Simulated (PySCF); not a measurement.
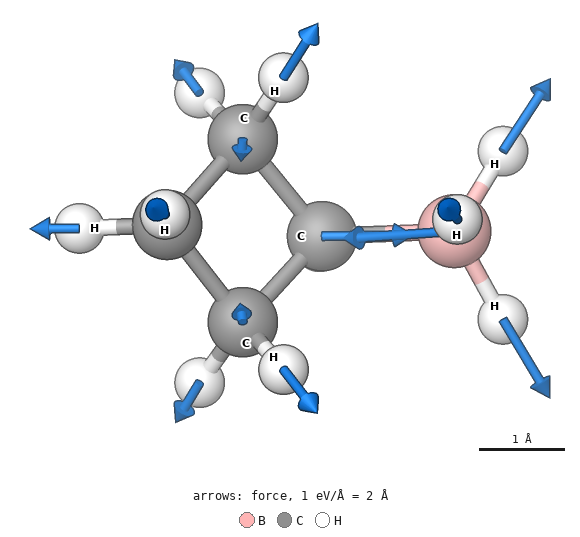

Starting geometry of C$_{4}$H$_{10}$B (charge −1) with the computed forces as blue arrows. A ball-and-stick model, seen at a tilt.

The start comes from GFN2-xTB.

The calculation used PBE0-D3(BJ)/def2-SVP geometry optimisation, gas phase in PySCF 2.14.0, density-fitted response routines. 

Is this structure relaxed? If not, where do the atoms go?

Answer. It isn't relaxed: the largest force vector, on the B atom, is 0.79 eV/Å. The final displacements have little in common with the starting forces (cosine between the two patterns −0.04). The energy falls by 0.100 eV in 17 geometry steps. The largest move after the best rigid fit is that of an H atom, 0.66 Å. By element the largest moves are H 0.66 Å, C 0.23 Å, B 0.18 Å. Some distances before and after: B–H 1.224 → 1.256 Å, C–H 1.090 → 1.104 Å, C–C 1.532 → 1.540 Å, B–C 1.648 → 1.641 Å. Bond angles that change, for instance: C–C–H 114.8° → 118.2°, C–C–H 111.0° → 114.0°, C–C–H 113.7° → 116.7°. Among other motions, torsion angles change about C–C by about 20°, C–C by about 20°, C–C by about 20°.

Limits of the set-up: the basis has no diffuse functions, which an anion needs.

Run time: the PBE0-D3(BJ)/def2-SVP geometry optimisation behind this (15 atoms in its input) took 3.5 min of wall time on one thread (processor not recorded).
